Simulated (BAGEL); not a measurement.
# C2H3O (vinyloxy radical): UHF/3-21G (density fitting with qzvpp-jkfit)

Aim: the vertical electron affinity of C2H3O (vinyloxy radical) at UHF/3-21G (density fitting with qzvpp-jkfit), from 2 runs. 

The results are computed with BAGEL 1.2.2.

## 1. The structure to begin with

The species is C2H3O (6 atoms), meant as a doublet with charge 0. As SMILES, `C=C[O]`. The coordinates come from a PBE0-D4/def2-TZVP relaxation.

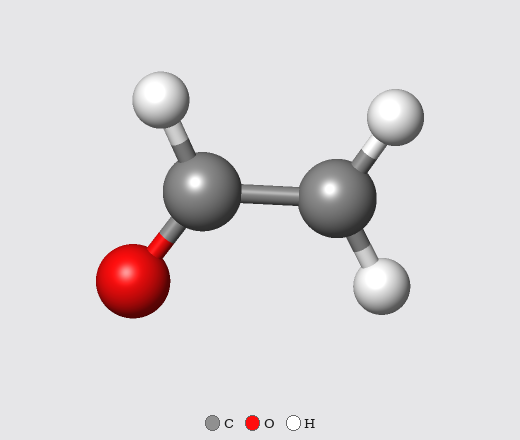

Viewed from a chosen angle; carbon grey, oxygen red, hydrogen white.

## 2. A single-point energy at UHF/3-21G (density fitting with qzvpp-jkfit)

input.json reads:

```json
{ "bagel": [

{
  "title": "molecule",
  "basis": "3-21g",
  "df_basis": "qzvpp-jkfit",
  "angstrom": true,
  "geometry": [
    { "atom": "C", "xyz": [      -0.535600,       0.055800,      -0.481000 ] },
    { "atom": "C", "xyz": [       0.531200,      -0.055700,       0.450000 ] },
    { "atom": "O", "xyz": [       0.984900,      -1.132800,       0.821000 ] },
    { "atom": "H", "xyz": [      -0.977900,      -0.844800,      -0.889800 ] },
    { "atom": "H", "xyz": [      -0.912600,       1.024000,      -0.787600 ] },
    { "atom": "H", "xyz": [       0.952100,       0.889600,       0.841100 ] }
  ]
},

{
  "title": "uhf",
  "nopen": 1
},

{
  "title": "print",
  "file": "orbitals.molden",
  "orbitals": true
}

]}
```

On the command line:

```sh
$ BAGEL_NUM_THREADS=1 BAGEL input.json > input.out
```

The program printed:

```text
* using 1 threads per process

  ===============================================================
  ===============================================================

  *** Geometry ***

  { "atom" : "C", "xyz" : [     -1.012137,      0.105447,     -0.908958 ] },
  { "atom" : "C", "xyz" : [      1.003823,     -0.105258,      0.850377 ] },
  { "atom" : "O", "xyz" : [      1.861191,     -2.140682,      1.551465 ] },
  { "atom" : "H", "xyz" : [     -1.847963,     -1.596441,     -1.681478 ] },
  { "atom" : "H", "xyz" : [     -1.724564,      1.935080,     -1.488348 ] },
  { "atom" : "H", "xyz" : [      1.799208,      1.681100,      1.589449 ] },

  Number of auxiliary basis functions:      281

  Since a DF basis is specified, we compute 2- and 3-index integrals:
    o Being stored without compression. Storage requirement is 0.002 GB

  Number of basis functions:       33
  Number of electrons      :       23

    * METHOD: MOLECULE                             0.04

  *** Open-shell HF ***

  === Nuclear Repulsion ===
    63.8185651265

      * DIIS with orbital gradients will be used.

  === UHF iteration (3-21g) ===
      0       -151.29078494          0.07094431           0.01
      1       -151.35781524          0.06003792           0.01
      2       -151.39075074          0.04715000           0.01
      3       -151.43537507          0.00302838           0.01
      4       -151.43944092          0.00218316           0.01
      5       -151.44303148          0.00148603           0.01
      6       -151.44505731          0.00102826           0.01
      7       -151.44637425          0.00039910           0.01
      8       -151.44643738          0.00011540           0.01
      9       -151.44644374          0.00006843           0.01
     10       -151.44644453          0.00002334           0.01
     11       -151.44644523          0.00000594           0.01
     12       -151.44644530          0.00000192           0.01
     13       -151.44644531          0.00000068           0.01
     14       -151.44644532          0.00000038           0.01
     15       -151.44644532          0.00000017           0.01
     16       -151.44644532          0.00000004           0.01
     17       -151.44644532          0.00000001           0.01
     18       -151.44644532          0.00000001           0.01
     19       -151.44644532          0.00000000           0.01
    * SCF iteration converged.

    * S^2 (UHF) is 0.9558

    * Permanent dipole moment:
           (    0.501793,    -0.755497,     0.420899) a.u.

    * METHOD: UHF                                  0.18

    * METHOD: PRINT                                0.00

  ===============================================================
```

It took 0.34 s on 1 thread of Arm Neoverse V2, shared host.

## 3. The singlet anion

Changes to input.json since step 2:

```diff
@@ -17,12 +17,5 @@
 
-{
-  "title": "uhf",
-  "nopen": 1
-},
+{ "title": "hf", "charge": -1 },
 
-{
-  "title": "print",
-  "file": "orbitals.molden",
-  "orbitals": true
-}
+{ "title": "print", "file": "orbitals.molden", "orbitals": true }
```

On the command line:

```sh
$ BAGEL_NUM_THREADS=1 BAGEL input.json > input.out
```

The program printed:

```text
* using 1 threads per process

  ===============================================================
  ===============================================================

  *** Geometry ***

  { "atom" : "C", "xyz" : [     -1.012137,      0.105447,     -0.908958 ] },
  { "atom" : "C", "xyz" : [      1.003823,     -0.105258,      0.850377 ] },
  { "atom" : "O", "xyz" : [      1.861191,     -2.140682,      1.551465 ] },
  { "atom" : "H", "xyz" : [     -1.847963,     -1.596441,     -1.681478 ] },
  { "atom" : "H", "xyz" : [     -1.724564,      1.935080,     -1.488348 ] },
  { "atom" : "H", "xyz" : [      1.799208,      1.681100,      1.589449 ] },

  Number of auxiliary basis functions:      281

  Since a DF basis is specified, we compute 2- and 3-index integrals:
    o Being stored without compression. Storage requirement is 0.002 GB

  Number of basis functions:       33
  Number of electrons      :       23

    * METHOD: MOLECULE                             0.04

  *** RHF ***

  === Nuclear Repulsion ===
    63.8185651265

      * DIIS with orbital gradients will be used.

  === RHF iteration (3-21g) ===
      0       -151.26093204          0.03931694           0.00
      1       -151.36363824          0.02399461           0.00
      2       -151.41064418          0.00361351           0.00
      3       -151.41226723          0.00132667           0.00
      4       -151.41253329          0.00032922           0.00
      5       -151.41258326          0.00018992           0.00
      6       -151.41259312          0.00007293           0.00
      7       -151.41259549          0.00001548           0.00
      8       -151.41259551          0.00000525           0.00
      9       -151.41259552          0.00000253           0.00
     10       -151.41259552          0.00000040           0.00
     11       -151.41259552          0.00000015           0.00
     12       -151.41259552          0.00000005           0.00
     13       -151.41259552          0.00000002           0.00
     14       -151.41259552          0.00000001           0.00
    * SCF iteration converged.

    * Permanent dipole moment:
           (   -0.043121,    -0.559560,    -0.051323) a.u.

    * METHOD: HF                                   0.09

    * METHOD: PRINT                                0.00

  ===============================================================
```

It took 0.26 s on 1 thread of Arm Neoverse V2, shared host.

## 4. What came out

Level: UHF/3-21G (density fitting with qzvpp-jkfit).

```
                                                            quantity          value
                                         doublet C2H3O: total energy  -151.44645 Eh
                                        doublet C2H3O: dipole moment         2.54 D
                                                 doublet C2H3O: ⟨S²⟩          0.956
                                         singlet anion: total energy  -151.41260 Eh
                                          singlet anion: HOMO energy       -0.73 eV
                                          singlet anion: LUMO energy       13.01 eV
singlet anion: HOMO–LUMO gap (to an unbound level, set by the basis)       13.74 eV
                   vertical electron affinity (to the singlet anion)      -0.921 eV
```

In words: The anion lies 0.92 eV (88.9 kJ/mol) above the neutral: the electron isn't bound at this level, and such a value depends on the basis. Without diffuse functions anions come out too high. Hartree–Fock misses the correlation that binds many anions. ⟨S²⟩ (doublet C2H3O) is 0.96 where a pure doublet has 0.75: the reference is spin-contaminated.
